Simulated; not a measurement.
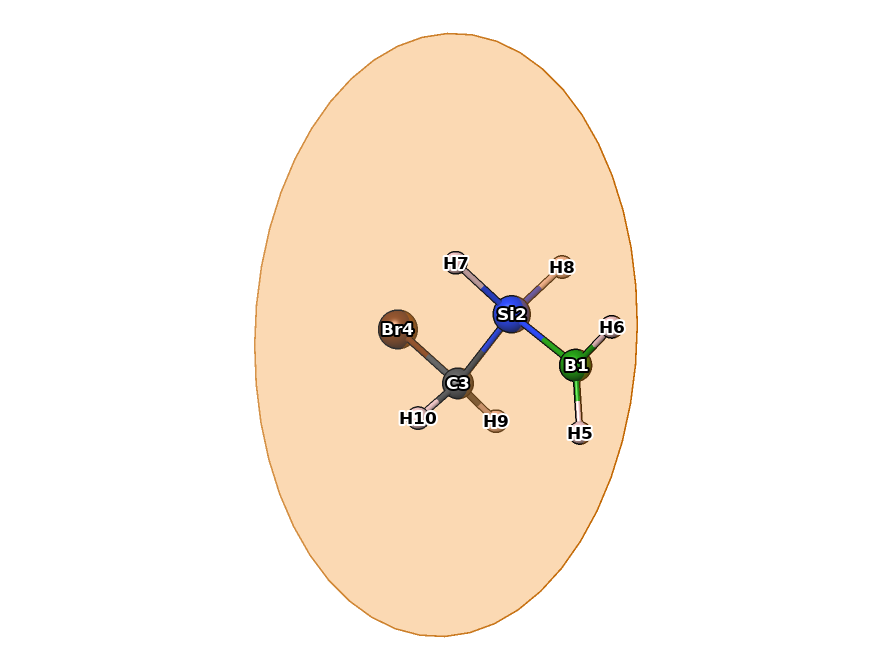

A disc through the centre of mass is drawn in. Depth is shown by fading: the farther an atom, the more it takes the colour of the background. Computed geometry: PBE0-D4/def2-TZVP optimisation. No frequency run is at hand to confirm it as a minimum.

Is the plane of the disc a mirror plane of the structure?

Yes. The reflection leaves B1, Si2, C3, Br4, H5, H6 in place and moves H7 ↔ H8; H9 ↔ H10. The point group is Cs.

The PBE0-D4/def2-TZVP relaxation behind this (10 atoms in its input) needed 28 s (wall time) on 4 threads of Arm Neoverse V2. The host was shared with other jobs. The program was a development build.
